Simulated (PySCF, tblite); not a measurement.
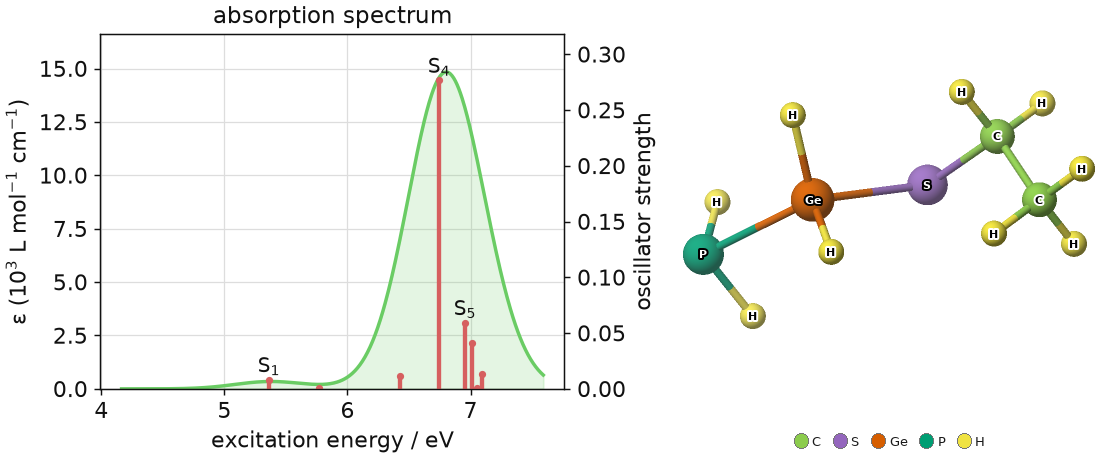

Computed absorption of C₂H₉GePS, SMILES CC[S][GeH2][PH2], singlet. Vertical TDDFT excitations, ωB97X-D/def2-SVPD, PySCF, at a GFN2-xTB geometry (a minimum by its frequencies), gas phase. Only the first 8 singlet excitations are included; each is broadened by a Gaussian of 1/e half-width 0.40 eV. Sticks give oscillator strengths (right axis).

Question: Where is the lowest singlet, and is it bright?

Answer: S1 lies at 5.36 eV (231 nm) with f = 0.008, mainly HOMO → LUMO (67 %); it is weak.

Question: Which of the computed transitions is the brightest, and what character does the calculation give it?

Answer: S4 at 6.75 eV (184 nm), f = 0.277, mainly HOMO−1 → LUMO (84 %).

Question: List the transitions behind the spectrum.

Answer:
| state | E (eV) | λ (nm) | f | main character |
| --- | --- | --- | --- | --- |
| S1 | 5.36 | 231 | 0.008 | HOMO → LUMO (67 %) |
| S2 | 5.77 | 215 | 0.001 | HOMO → LUMO+1 (66 %) |
| S3 | 6.43 | 193 | 0.011 | HOMO → LUMO+2 (80 %) |
| S4 | 6.75 | 184 | 0.277 | HOMO−1 → LUMO (84 %) |
| S5 | 6.96 | 178 | 0.059 | HOMO−1 → LUMO+1 (32 %) |
| S6 | 7.01 | 177 | 0.041 | HOMO−1 → LUMO+3 (44 %) |
| S7 | 7.06 | 176 | 0.001 | HOMO → LUMO+6 (30 %) |
| S8 | 7.09 | 175 | 0.013 | HOMO → LUMO+3 (31 %) |

Caveats: the tight-binding geometry is rougher than a DFT one and adds to the error; one conformer of a flexible molecule; core orbitals are frozen in the response.

Wall time with 14 atoms in the input: TDDFT wB97X-D/def2-SVPD in PySCF, 71 s, on one thread of Arm Neoverse N1. The hosts were shared, so the times are rough.
